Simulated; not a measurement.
# Convergence of a linear-scaling basis for V/W superlattice along [001] (64 atoms)

Wanted: errors and times of a linear-scaling basis for V/W superlattice along [001] (64 atoms). A setting counts as converged where the r.m.s. difference of forces stays under 1 % of the r.m.s. force.

Calculated with an electronic-structure code; Kohn-Sham DFT, PBE, PAW (set soft_2), plane waves.

### 1. Set-up

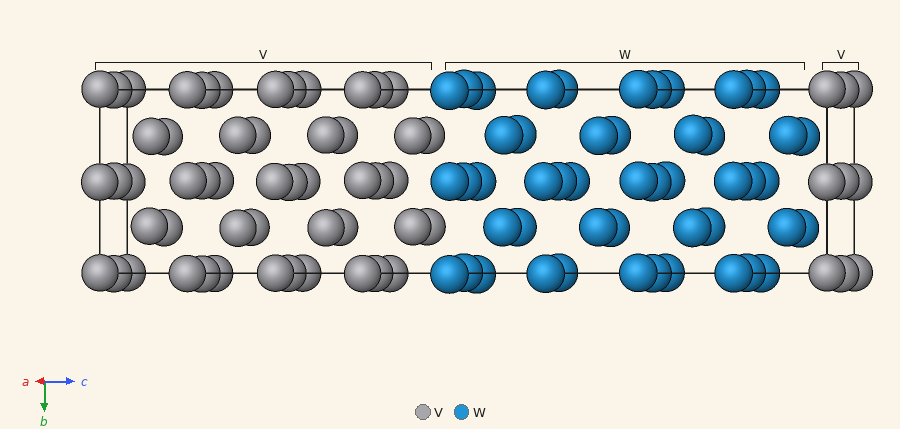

Start, viewed from the side, with the c axis across the page; vanadium grey, tungsten blue. Some periodic images of atoms are drawn too.

The cell holds 64 atoms: 32 V and 32 W. Its edges and angles: a = 6.195 Å, b = 6.195 Å, c = 24.789 Å, α = 90.0°, β = 90.0°, γ = 90.0°. It derives from V and W. Bcc lattice with in-plane constant 3.0975 Å; 4 periods of V and 4 of W along [001], 2 x 2 in-plane cells; the two parts stretched along z by 0.9633 and 1.0374; not relaxed, displaced by a Gaussian of 0.02 Å. Regions: V, 32 atoms (32 V); W, 32 atoms (32 W).

What the set-up can't give: The host structure and its lattice constant were typed by rule, without a check against the phase diagram. No spin–orbit coupling is included, so levels derived from the heavy atoms are approximate.

### 2. Plane-wave single point

This run is the reference for what follows, at a cutoff of 420 eV.

The input, input.yaml:

```yaml
crystal:
  lattice:
    - [6.195, 0.0, 0.0]
    - [0.0, 6.195, 0.0]
    - [0.0, 0.0, 24.78867]
  atoms:
    - { symbol: V, position: [0.99681, 0.99744, 0.99987] }
    - { symbol: V, position: [0.50241, 0.00258, 0.00015] }
    - { symbol: V, position: [0.99827, 0.50354, 0.99949] }
    - { symbol: V, position: [0.99779, 0.00144, 0.12002] }
    - { symbol: V, position: [0.24834, 0.25643, 0.06018] }
    - { symbol: V, position: [0.49483, 0.49795, 0.00022] }
    - { symbol: V, position: [0.49276, 0.00411, 0.12125] }
    - { symbol: V, position: [0.75043, 0.25439, 0.06109] }
    - { symbol: V, position: [0.99458, 0.49651, 0.12101] }
    - { symbol: V, position: [0.25654, 0.75239, 0.06045] }
    - { symbol: V, position: [0.99848, 0.99912, 0.24128] }
    - { symbol: V, position: [0.24789, 0.24939, 0.18138] }
    - { symbol: V, position: [0.49906, 0.49661, 0.12138] }
    - { symbol: V, position: [0.75515, 0.74348, 0.05872] }
    - { symbol: V, position: [0.49803, 0.00023, 0.23976] }
    - { symbol: V, position: [0.74409, 0.24842, 0.17982] }
    - { symbol: V, position: [0.00047, 0.50036, 0.2401] }
    - { symbol: V, position: [0.25067, 0.7501, 0.17971] }
    - { symbol: V, position: [0.00252, 0.00176, 0.36121] }
    - { symbol: V, position: [0.25099, 0.24938, 0.30123] }
    - { symbol: V, position: [0.49135, 0.50562, 0.24101] }
    - { symbol: V, position: [0.74501, 0.75489, 0.18019] }
    - { symbol: V, position: [0.50167, 0.00118, 0.35908] }
    - { symbol: V, position: [0.75249, 0.24742, 0.30124] }
    - { symbol: V, position: [0.99899, 0.49407, 0.36111] }
    - { symbol: V, position: [0.25199, 0.74998, 0.30152] }
    - { symbol: W, position: [0.00239, 0.00603, 0.48073] }
    - { symbol: V, position: [0.24988, 0.2496, 0.42093] }
    - { symbol: V, position: [0.4986, 0.4974, 0.36002] }
    - { symbol: V, position: [0.75433, 0.75278, 0.30167] }
    - { symbol: W, position: [0.49845, 0.99646, 0.48169] }
    - { symbol: V, position: [0.74806, 0.25258, 0.42071] }
    - { symbol: W, position: [0.9992, 0.50038, 0.48098] }
    - { symbol: V, position: [0.24772, 0.74689, 0.42167] }
    - { symbol: W, position: [0.9905, 0.00215, 0.61262] }
    - { symbol: W, position: [0.25111, 0.24367, 0.54599] }
    - { symbol: W, position: [0.50086, 0.50126, 0.48041] }
    - { symbol: V, position: [0.74909, 0.74674, 0.42086] }
    - { symbol: W, position: [0.49513, 0.9968, 0.61225] }
    - { symbol: W, position: [0.75068, 0.24865, 0.54627] }
    - { symbol: W, position: [0.00013, 0.50028, 0.60992] }
    - { symbol: W, position: [0.25412, 0.7489, 0.54629] }
    - { symbol: W, position: [0.00315, 0.99779, 0.7405] }
    - { symbol: W, position: [0.24806, 0.24786, 0.67582] }
    - { symbol: W, position: [0.49702, 0.49861, 0.61086] }
    - { symbol: W, position: [0.74824, 0.74885, 0.54422] }
    - { symbol: W, position: [0.49818, 0.99998, 0.74116] }
    - { symbol: W, position: [0.74115, 0.25196, 0.67624] }
    - { symbol: W, position: [0.99655, 0.49582, 0.74083] }
    - { symbol: W, position: [0.24768, 0.75285, 0.67421] }
    - { symbol: W, position: [0.99698, 0.99981, 0.87146] }
    - { symbol: W, position: [0.25491, 0.25318, 0.80543] }
    - { symbol: W, position: [0.50241, 0.50428, 0.7409] }
    - { symbol: W, position: [0.74692, 0.74905, 0.6759] }
    - { symbol: W, position: [0.50194, 0.99707, 0.8708] }
    - { symbol: W, position: [0.75165, 0.24189, 0.80654] }
    - { symbol: W, position: [0.9995, 0.49781, 0.87076] }
    - { symbol: W, position: [0.24307, 0.74588, 0.80517] }
    - { symbol: W, position: [0.24953, 0.25552, 0.9359] }
    - { symbol: W, position: [0.50066, 0.49985, 0.87055] }
    - { symbol: W, position: [0.75586, 0.75316, 0.80557] }
    - { symbol: W, position: [0.74522, 0.24767, 0.93704] }
    - { symbol: W, position: [0.24256, 0.75513, 0.93427] }
    - { symbol: W, position: [0.75405, 0.74922, 0.93558] }
kpoints:
  mp_grid: { grid: [3, 3, 1] }
hamiltonian:
  xc: pbe
scf:
  occupations: { method: cold, width: 0.15 }
output:
  forces: true
  stress: true
  populations: true
  dos:
    method: { smearing: { sigma: 0.15 } }
    de: 0.1
    projected:
      site_lists:
        V: [0, 1, 2, 3, 4, 5, 6, 7, 8, 9, 10, 11, 12, 13, 14, 15, 16, 17, 18, 19, 20, 21, 22, 23, 24, 25, 27, 28, 29, 31, 33, 37]
        W: [26, 30, 32, 34, 35, 36, 38, 39, 40, 41, 42, 43, 44, 45, 46, 47, 48, 49, 50, 51, 52, 53, 54, 55, 56, 57, 58, 59, 60, 61, 62, 63]
  eigenvalues: true
  write_density: true
  write_potential: true
  volumetric_format: npy
  elf: true
```

Command:

```bash
$ dft run input.yaml --threads 8 --pin off --max-ram 15872MiB --backend cpu --events-out ev --progress --plain --runs-dir out
```

Numbers of over 12 decimals in the logs are rounded to 6 here.

The log of the run:

```text
Engine: dft, aarch64-unknown-linux-gnu
Pseudopotentials: kind: paw
Pseudopotential: V, paw, valence charge 13, recommended cutoff 420 eV (normal), V.paw
Pseudopotential: W, paw, valence charge 14, recommended cutoff 420 eV (normal), W.paw
Functional definition: PBE
  parameter kappa = 0.804
  parameter beta = 0.066725
  exchange = pbe_x(kappa = kappa, mu = beta*pi^2/3)
  correlation = pbe_c(beta = beta)
Crystal: 64 atoms, lattice volume = 951.340 Å³
Basis set: ecut = 420 eV, 18655 PW (Γ), exchange–correlation on 90×90×360 points (8 copies of the dense FFT grid, shifted against one another)
Bands: 519, of which v1, the nominal top of the filled ones, is band 432 counted from 1 (431 counted from 0)
Symmetry: 1 space group operations
Space group: P1 (ITA 1), of the structure as read, at distance tolerance 9.8e-5 Å
k-points: 5 of 9 (time reversal used)
Non-local potential: V, projectors of the file, l = 0: 3, l = 1: 2, l = 2: 3, l = 3: 1
Non-local potential: W, projectors of the file, l = 0: 3, l = 1: 2, l = 2: 2, l = 3: 1
PAW form: soft (Blöchl's): semilocal exchange-correlation on the pseudo side does not see the compensation charge
PAW one-centre angular grid: V, 590 points (default); XC on 64 Gauss nodes
PAW one-centre angular grid: W, 590 points (default); XC on 64 Gauss nodes
Initial density: superposition of atomic densities (neutral atoms: chi_scale 0, normalization atom), corrected by the library's trained network
Initial wavefunctions: pseudopotential atomic-orbital guess
Functional: x = pbe(κ = 0.804, μ = 0.219515), c = pbe(β = 0.066725)
SCF iter   1: F=—  HF=-425511.129823 eV  |F-HF|=—  |Δ(HF+E_count)|=         —  Δρ=1.13e-2  dr2=5.83e1  ethr=1.77e-3  ⟨swp⟩=6.8  Hψ=10519  notcnv=0
preconditioner: auto → Kerker (q_TF=auto, 2.685 Å⁻¹)  [metal: Δε(μ)=0.003 eV  Ē_g=3.972 eV  σ=0.150 eV  W_gap=0.02  n_scr=304 (ndim 8)  ℏωp=22.6 eV  f_vac=0.000  D(μ)=71.04/eV (n_scr^D=816)]
SCF iter   2: F=—  HF=-425510.851772 eV  |F-HF|=—  |Δ(HF+E_count)|=   2.78e-1  S|Δr|=    0.00e0  Δρ=5.96e-3  dr2=2.27e1  ethr=1.77e-3  ⟨swp⟩=1.0  Hψ=2985  notcnv=0
SCF iter   3: F=—  HF=-425510.667364 eV  |F-HF|=—  |Δ(HF+E_count)|=   1.84e-1  S|Δr|=    0.00e0  Δρ=1.27e-3  dr2=4.57e-1  ethr=1.77e-3  ⟨swp⟩=1.2  Hψ=2261  notcnv=0
SCF iter   4: F=—  HF=-425510.657849 eV  |F-HF|=—  |Δ(HF+E_count)|=   9.51e-3  S|Δr|=    0.00e0  Δρ=4.16e-4  dr2=2.50e-2  ethr=5.29e-5  ⟨swp⟩=1.4  Hψ=2288  notcnv=0
SCF iter   5: F=—  HF=-425510.657010 eV  |F-HF|=—  |Δ(HF+E_count)|=   8.39e-4  S|Δr|=    0.00e0  Δρ=1.37e-4  dr2=2.03e-3  ethr=2.89e-6  ⟨swp⟩=1.8  Hψ=2378  notcnv=0
SCF iter   6: F=—  HF=-425510.656970 eV  |F-HF|=—  |Δ(HF+E_count)|=   4.04e-5  S|Δr|=    0.00e0  Δρ=4.35e-5  dr2=4.42e-5  ethr=2.35e-7  ⟨swp⟩=1.8  Hψ=2347  notcnv=0
SCF iter   7: F=—  HF=-425510.656190 eV  |F-HF|=—  |Δ(HF+E_count)|=   7.80e-4  S|Δr|=    0.00e0  Δρ=1.35e-5  dr2=5.04e-6  ethr=5.12e-9  ⟨swp⟩=2.4  Hψ=3552  notcnv=0
SCF iter   8: F=—  HF=-425510.656189 eV  |F-HF|=—  |Δ(HF+E_count)|=   1.39e-7  S|Δr|=    0.00e0  Δρ=3.30e-6  dr2=7.45e-7  ethr=5.84e-10  ⟨swp⟩=2.0  Hψ=2774  notcnv=0
SCF iter   9: F=-425510.656189 eV  HF=-425510.656189 eV  |F-HF|=2.50e-8  |Δ(HF+E_count)|=   1.98e-8  S|Δr|=    0.00e0  Δρ=7.16e-7  dr2=2.65e-8  ethr=1.16e-11  ⟨swp⟩=17.4  Hψ=17379  notcnv=0
SCF 1 converged in 9 iterations: F = -425510.656189 eV  dr2 = 2.65e-8
  greatest PAW one-centre occupation: 1.000 electrons in one spin orbital (limit 2), on the V atom at site 37 (counted from 0), in its partial waves of l = 0
SCF converged after 9 iterations
Stability not checked: this state was not tested for a lower state beside it, because cold or Methfessel-Paxton smearing, or corrected tetrahedra, fill the levels in a way that the test cannot read (fill_not_monotonic; see scf.lower_state_search)
Free energy (F): -425510.656189 eV
Harris-Foulkes:  -425510.656189 eV  (|F-HF|=2.50e-8)
Internal energy: -425510.894591 eV  (E = F + TS)
E sigma→0 (E₀):  -425510.735656 eV
Entropy (-TS):   0.238401 eV (3.725 meV/atom)
Fermi energy:    19.346740 eV
--- Per-component energies (eV) ---
  E_band       = -7405.282804
  E_kinetic    = 25162.480205
  E_local      = -48640.597587  (includes V_loc(G=0)·N_el)
  E_nonlocal   = -1452.758124
  E_hartree    = 20386.006733
  E_xc         = -12720.974068
  E_vxc        = -12939.003355  (∫ρ·V_xc dr)
  E_paw        = -309596.167636  (= ΣΔE_a)
  E_vpaw       = -10307.428434  (= ΣTr[D̂ρ^β])
  E_aug_tail   = 0.006402  (compensation charges beyond the density's cutoff)
  E_ewald      = -98648.890515
  E_smearing   = 0.238401  (= −TS)
  E_closure    = -0.000000  (closes the sum)
  Σ components = -425510.656189   (vs F -425510.656189, Δ=0.00e0)
--- Forces (eV/Å), atoms counted from 1 ---
  atom   1  V      0.23687234     0.27798348    -0.15525346
  atom   2  V     -0.21970237    -0.16928292    -0.24817057
  atom   3  V      0.11282546    -0.14591394    -0.09633336
  atom   4  V      0.08690595    -0.02068784     0.03430292
  atom   5  V     -0.02973800    -0.23398413     0.12977407
  atom   6  V      0.25317174     0.33861057    -0.32002044
  atom   7  V      0.26345706    -0.09553486    -0.09871860
  atom   8  V     -0.07857753    -0.15184879    -0.00831849
  atom   9  V      0.15281749     0.15105659    -0.03999573
  atom  10  V     -0.34070348    -0.07740842     0.01861158
  atom  11  V      0.01099537    -0.00220075    -0.06242313
  atom  12  V     -0.12235284     0.03967802    -0.05249453
  atom  13  V      0.01911607     0.16088852    -0.13882525
  atom  14  V     -0.26971467     0.23043600     0.36310776
[...]
atom  63  W      0.91812984    -0.34111834     1.04683992
  atom  64  W     -0.84024295    -0.12269499     0.65098584
  max |Σ_I F_I| component: 1.31e-4 eV/Å
--- Stress (GPa, compression-positive) ---
        3.426740      -0.022006      -0.004449
       -0.022006       3.422868      -0.059080
       -0.004449      -0.059080      -0.486377
  P = ⅓ Tr σ = 2.1211 GPa (21.211 kbar)
--- Band table (eV; the first three rows and the last of 5) ---
  k-point 0: bands = ["-54.5809", "-54.5009", "-54.4768", "-54.4723", [... 503 levels ...], "21.7231", "21.7629", "21.7700", "21.7970", "21.8135", "21.8304", "21.8345", "21.8408", "21.8452", "21.8531", "21.8849", "21.8949"]
[...]
--- Löwdin populations: 64 sites ---
  site symbol       q [e]
     0      V     12.7810
     1      V     12.7805
     2      V     12.7914
[...]
63      W     13.9403
  spilling = 0.010179 (of n_electrons = 864.000000)
```

The job ended after 6.8 min (8 threads of Arm Neoverse N1, shared host; peak memory 9.4 GiB).

The run gave:

- free energy: -425510.6562 eV
- free energy per atom: -6648.6040 eV/atom
- SCF cycles: 9
- pressure: 2.121 GPa
- r.m.s. force component: 0.3403 eV/Å
- longest force: 1.434 eV/Å
- Fermi energy: 19.35 eV
- levels partly filled by over 2 per cent: 47
- spilling of the projection: 0.01018

The r.m.s. force component of 0.34 eV/Å sets the scale for the differences below.

### 3. Support functions low

With localised support functions most steps grow linearly with size, though the diagonalisation grows faster unless the density matrix is cut; this run measures error and cost at this size. The level low gives here a grid of 30×30×120 points and a radius of 3.77 Å.

This step: Kohn-Sham DFT, PBE, PAW (set soft_2), localised support functions (low).

input.yaml, the sections that differ from step 2:

```yaml
scf:
  occupations: { method: cold, width: 0.15 }
  eigensolver: { kind: { support_functions: { accuracy: low } } }
  mixing: { beta: 0.2 }
  max_iter: 150
output:
  forces: true
  eigenvalues: true
# crystal, kpoints, hamiltonian: as in step 2
```

The log of the run:

```text
Warning: scf.eigensolver.kind.support_functions: disabling space-group detection — the functions' gradient is summed over unrotated k-points, so no spatial operation reduces the k-mesh or symmetrises the density; time reversal is kept, so that k and −k are solved as one point where they differ and the mesh holds both, and exact exchange and, on two spinor components, a DFT+U term hold to it where the run has them: [...]
settings of this run that can trade accuracy for cost: scf.eigensolver.kind.support_functions; scf.eigensolver.kind.support_functions.accuracy: low [...]
[...]
Crystal: 64 atoms, lattice volume = 951.340 Å³
Basis set: ecut = 420 eV, 18655 PW (Γ), exchange–correlation on 90×90×360 points (8 copies of the dense FFT grid, shifted against one another)
Bands: 519, of which v1, the nominal top of the filled ones, is band 432 counted from 1 (431 counted from 0)
Symmetry: 1 space group operations
k-points: 5 of 9 (time reversal used)
[...]
Eigensolver: Support functions (low, 30×30×120 points, laid for a spacing of at most 0.228497 Å, radius 3.766649 Å, 0 species' potentials softened for the grid, 1 wholly corrected for its errors in the mean over positions, 2 with the egg-box correction, energy correction by stochastic trace)
[...]
SCF iter   1: F=—  HF=-425755.714274 eV  |F-HF|=—  |Δ(HF+E_count)|=         —  Δρ=3.90e-1  dr2=5.23e4  ethr=1.00e-1
[...]
SCF iter  17: F=—  HF=-425510.693861 eV  |F-HF|=—  |Δ(HF+E_count)|=   3.02e-3  S|Δr|=    0.00e0  Δρ=5.25e-5  dr2=3.11e-5  ethr=6.03e-9  κ⁻¹=3.8e-5(r=7)
SCF iter  18: F=-425510.696554 eV  HF=-425510.696566 eV  |F-HF|=1.12e-5  |Δ(HF+E_count)|=   2.70e-3  S|Δr|=    0.00e0  Δρ=2.29e-5  dr2=1.27e-5  ethr=3.60e-9
SCF 1 converged in 18 iterations: F = -425510.761943 eV  dr2 = 1.27e-5
[...]
SCF converged after 18 iterations
[...]
Free energy (F): -425510.761943 eV
[...]
Internal energy: -425511.000673 eV  (E = F + TS)
E sigma→0 (E₀):  -425510.841520 eV
Entropy (-TS):   0.238729 eV (3.730 meV/atom)
Fermi energy:    19.346485 eV
[...]
Σ components = -425510.761943   (vs F -425510.761943, Δ=0.00e0)
--- Forces (eV/Å), atoms counted from 1 ---
  atom   1  V      0.23687793     0.27815017    -0.15538261
  atom   2  V     -0.21875050    -0.16968236    -0.24814866
  atom   3  V      0.11196966    -0.14505339    -0.09655788
  atom   4  V      0.08667945    -0.02020886     0.03454941
[...]
atom  64  W     -0.83966972    -0.12245691     0.65325943
  max |Σ_I F_I| component: 1.85e-3 eV/Å
--- Band table (eV; the first three rows and the last of 5) ---
[...]
```

Wall time 9 min (8 threads); peak memory 3.5 GiB.

The program notes that the band table was not solved further than the SCF left it and it switched symmetry off.

Keys that differ from the reference: support_functions.accuracy = "low", scf.max_iter = 150 and scf.mixing.beta = 0.2.

Forces differ from the reference by 0.79 meV/Å r.m.s., 0.23 % of their size, well within a tolerance of 1 %; the energy by -1.7 meV/atom.

### 4. Support functions medium

The level medium is asked for. Here it resolves to the same grid and radius as in the run with support functions low, so the basis is not new.

This step: Kohn-Sham DFT, PBE, PAW (set soft_2), localised support functions (medium).

input.yaml, the sections that differ from step 3:

```yaml
scf:
  occupations: { method: cold, width: 0.15 }
  eigensolver: { kind: { support_functions: { accuracy: medium } } }
  mixing: { beta: 0.2 }
  max_iter: 150
# crystal, kpoints, hamiltonian, output: as in step 3
```

The log of the run:

```text
[...]
Crystal: 64 atoms, lattice volume = 951.340 Å³
Basis set: ecut = 420 eV, 18655 PW (Γ), exchange–correlation on 90×90×360 points (8 copies of the dense FFT grid, shifted against one another)
Bands: 519, of which v1, the nominal top of the filled ones, is band 432 counted from 1 (431 counted from 0)
Symmetry: 1 space group operations
k-points: 5 of 9 (time reversal used)
[...]
Eigensolver: Support functions (medium, 30×30×120 points, laid for a spacing of at most 0.228497 Å, radius 3.766649 Å, 0 species' potentials softened for the grid, 1 wholly corrected for its errors in the mean over positions, 2 with the egg-box correction, energy correction by stochastic trace)
[...]
SCF iter   1: F=—  HF=-425755.714274 eV  |F-HF|=—  |Δ(HF+E_count)|=         —  Δρ=3.90e-1  dr2=5.23e4  ethr=1.00e-1
[...]
SCF iter  21: F=—  HF=-425510.699002 eV  |F-HF|=—  |Δ(HF+E_count)|=   5.76e-7  S|Δr|=    0.00e0  Δρ=1.04e-5  dr2=1.88e-6  ethr=2.56e-10  κ⁻¹=6.7e-5(r=7)
SCF iter  22: F=-425510.699002 eV  HF=-425510.699002 eV  |F-HF|=3.09e-7  |Δ(HF+E_count)|=   2.28e-7  S|Δr|=    0.00e0  Δρ=5.38e-6  dr2=4.33e-7  ethr=2.17e-10
SCF 1 converged in 22 iterations: F = -425510.762028 eV  dr2 = 4.33e-7
[...]
SCF converged after 22 iterations
[...]
Free energy (F): -425510.762028 eV
[...]
Internal energy: -425511.000723 eV  (E = F + TS)
E sigma→0 (E₀):  -425510.841593 eV
Entropy (-TS):   0.238694 eV (3.730 meV/atom)
Fermi energy:    19.346358 eV
[...]
Σ components = -425510.762028   (vs F -425510.762028, Δ=0.00e0)
--- Forces (eV/Å), atoms counted from 1 ---
  atom   1  V      0.23668243     0.27793352    -0.15473674
  atom   2  V     -0.21869395    -0.16966856    -0.24743410
  atom   3  V      0.11189743    -0.14497790    -0.09583555
  atom   4  V      0.08665371    -0.02014218     0.03447331
[...]
atom  64  W     -0.83957790    -0.12246444     0.65353344
  max |Σ_I F_I| component: 4.73e-3 eV/Å
--- Band table (eV; the first three rows and the last of 5) ---
[...]
```

It took 7.4 min on 8 threads; peak memory 3.5 GiB; 39 min of CPU time.

Keys that differ from the reference: support_functions.accuracy = "medium", scf.max_iter = 150 and scf.mixing.beta = 0.2.

Forces differ from the reference by 0.82 meV/Å r.m.s., 0.24 % of their size, well within a tolerance of 1 %; the energy by -1.7 meV/atom.

### 5. Support functions medium, radius 3.01 Å

The radius confines each support function; a larger one gives more freedom and more work per atom.

input.yaml, the sections that differ from step 4:

```yaml
scf:
  occupations: { method: cold, width: 0.15 }
  eigensolver: { kind: { support_functions: { accuracy: medium, radius: 3.01 } } }
  mixing: { beta: 0.2 }
  max_iter: 150
# crystal, kpoints, hamiltonian, output: as in step 4
```

The log of the run:

```text
Warning: scf.eigensolver.kind.support_functions: disabling space-group detection — the functions' gradient is summed over unrotated k-points, so no spatial operation reduces the k-mesh or symmetrises the density; time reversal is kept, so that k and −k are solved as one point where they differ and the mesh holds both, and exact exchange and, on two spinor components, a DFT+U term hold to it where the run has them: [...]
settings of this run that can trade accuracy for cost: scf.eigensolver.kind.support_functions [...]
Engine: dft, aarch64-unknown-linux-gnu
Pseudopotentials: kind: paw
Pseudopotential: V, paw, valence charge 13, recommended cutoff 420 eV (normal), V.paw
Pseudopotential: W, paw, valence charge 14, recommended cutoff 420 eV (normal), W.paw
[... 5 lines on functional and potentials left out ...]
Error: SCF: the radius of support functions is under 3.58 Å, the least for these sites at the functions' level (scf.eigensolver.kind.support_functions.accuracy). Use scf.eigensolver.kind: auto, or type scf.eigensolver.kind.support_functions.radius at least as long, [...]
```

Run time: 3.1 s. Hardware: 8 threads; peak memory 0.28 GiB.

The program refuses radii under 3.58 Å for these atoms at this level.

(Part 1 of 2 ends here.)

[Logs are printed without paths, hosts, clocks, repeated set-up lines and the standing remarks that a program may print on its own settings, such as how far it seeks lower states.]

[Hosts, paths, dates, database ids (printed as entryN), source tags and the programs' standing remarks are cut or masked in the printed files.]
